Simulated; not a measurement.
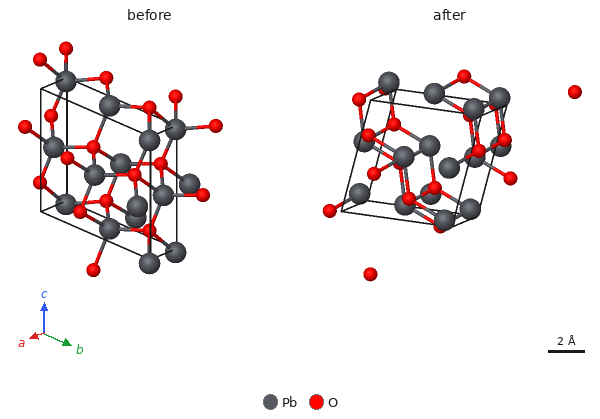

The structure of a crystal of PbO (built on the zincblende type) (coarse preliminary run) before (left) and after (right) a relaxation, at one scale.

The picture is a ball-and-stick view of the cell of the calculation, reduced to other axes, seen slightly off an axis. Lengths and directions refer to the drawn axes.

Case: atoms moved at random (sigma 0.1 Å), then relaxed.

Computed with DFT PBE, scalar-relativistic, plane waves, PAW. Settings: plane-wave cutoff 420 eV; k-point mesh 6 × 6 × 6; occupations gaussian; smearing width 0.05 eV; no spin polarisation; cell and atoms relaxed; force threshold 0.02 eV/Å; at most 80 steps.

### Summarise the run.

The run was cut off at its time limit before the relaxation converged, so the last structure is only a point on the way. After 21 accepted moves (24 points after the start) the energy has fallen by 260 meV per atom. The largest force component goes from 1.2 to 0.025 eV/Å. The pressure goes from 1.67 to 0.00 GPa. The line search rejected the trial steps at points 11, 19 of the run. At 1 point the geometry stayed and the basis and grid were re-selected for the new cell (energy shift of 15.8 meV per atom at most each time). The atom that moves furthest relative to the cell is an O atom (1.60 Å along [0 −1 −3]). By element the largest moves are O 1.60 Å, Pb 0.66 Å. Cell: a 4.005 → 3.949 Å (−1.4 %), b 6.937 → 6.623 Å (−4.5 %), c 6.937 → 6.624 Å (−4.5 %), α 109.5° → 78.8°. Volume −6.5 %. Near-neighbour distances that change, for instance: O–Pb 4.976 → 2.375 Å, O–Pb 4.907 → 2.374 Å, O–Pb 4.810 → 2.375 Å, O–Pb 2.188 → 4.528 Å. New bonds form, among them: O–Pb (4.65 → 2.37 Å), O–Pb (4.81 → 2.38 Å), O–Pb (4.91 → 2.37 Å), O–Pb (4.98 → 2.38 Å). Bonds break, among them: O–Pb (2.19 → 4.53 Å), O–Pb (2.43 → 4.53 Å), O–Pb (2.45 → 4.53 Å), O–Pb (2.57 → 4.53 Å). Among the angles between lasting bonds that change: O–Pb–O 116.4° → 75.7°, O–Pb–O 115.1° → 75.6°, O–Pb–O 113.0° → 75.7°. The space group (tolerance 0.01 Å) goes from P1 (No. 1) to Pmmn (No. 59).

The PBE cell relaxation behind this (8 atoms in its input) was stopped at its time limit after 26 min of wall time on 2 threads of Arm Neoverse V2, with a peak memory of 1.1 GiB. The command was `dft run input.yaml --threads 2 --pin off --max-ram 2662MiB --backend cpu --events-out ev --progress --plain --runs-dir out`. The host was shared, and the program was a development build.
